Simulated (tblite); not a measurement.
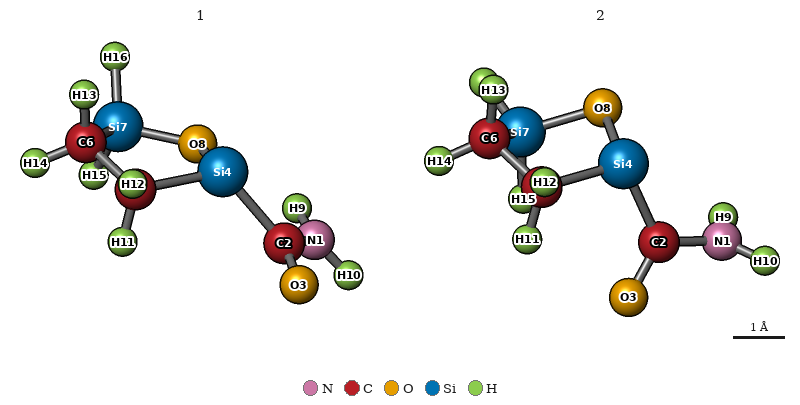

Two geometries of C3H8NO2Si2 (multiplicity 2), drawn at one scale. One is the start of a relaxation, the other its converged end. Style: ball-and-stick. Shown from a free direction.

Level of theory: GFN2-xTB geometry optimisation, gas phase (tblite). 

Question: Which of the two is the end point?

Answer: Structure 1 is the relaxed one. Over 94 geometry steps the energy falls by 1.897 eV. The largest move after the best rigid fit is that of an O atom, 1.76 Å. By element the largest moves are O 1.76 Å, H 0.92 Å, C 0.63 Å, Si 0.18 Å, N 0.17 Å. Some distances before and after: O–Si 1.734 → 1.638 Å, C–N 1.443 → 1.351 Å, C–Si 1.841 → 1.910 Å, C–O 1.270 → 1.216 Å. Bond angles that change, for instance: Si–O–Si 99.8° → 119.8°, C–Si–C 106.3° → 121.0°, C–C–Si 99.9° → 108.1°. Among other motions, torsion angles change about C–N by about 65°, C–Si by about 45°.

The GFN2-xTB geometry optimisation behind this (16 atoms in its input) took 0.66 s (wall time) on one thread of Arm Neoverse V2, with a peak memory of 0.18 GiB. The host was shared, so the time is rough.
